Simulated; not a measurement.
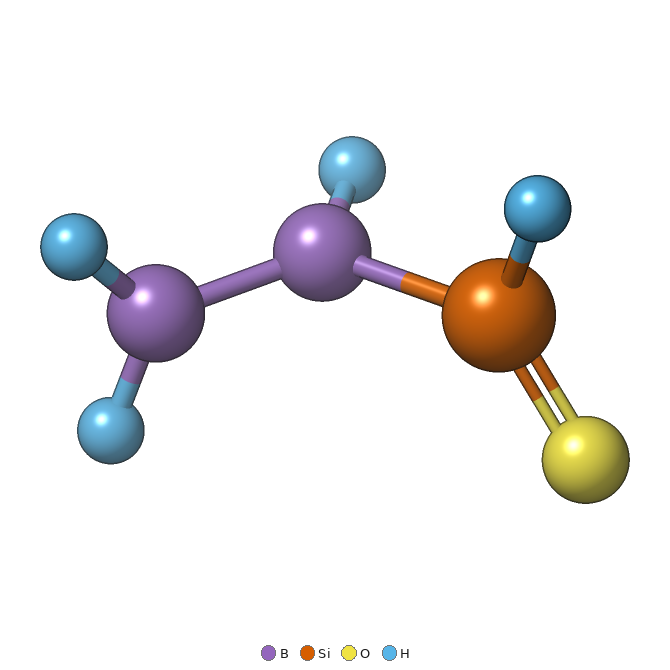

Computed geometry: PBE0-D4/def2-TZVP optimisation. No frequency run is at hand to confirm it as a minimum. Properties computed with RKS PBE0-D4/def2-TZVPP.

Predict the main results.

The species is B2H4OSi (`BB[SiH]=O`).
- HOMO energy (Kohn–Sham orbital): −7.74 eV
- LUMO energy (Kohn–Sham orbital): −2.86 eV
- HOMO–LUMO gap: 4.88 eV
- dispersion correction: −11.9 kJ/mol

Timing: the PBE0-D4/def2-TZVPP run behind this (8 atoms in its input) took 1.9 s of wall time on 2 threads of Intel Xeon Platinum 8488C. The host was shared, and the program was a development build.
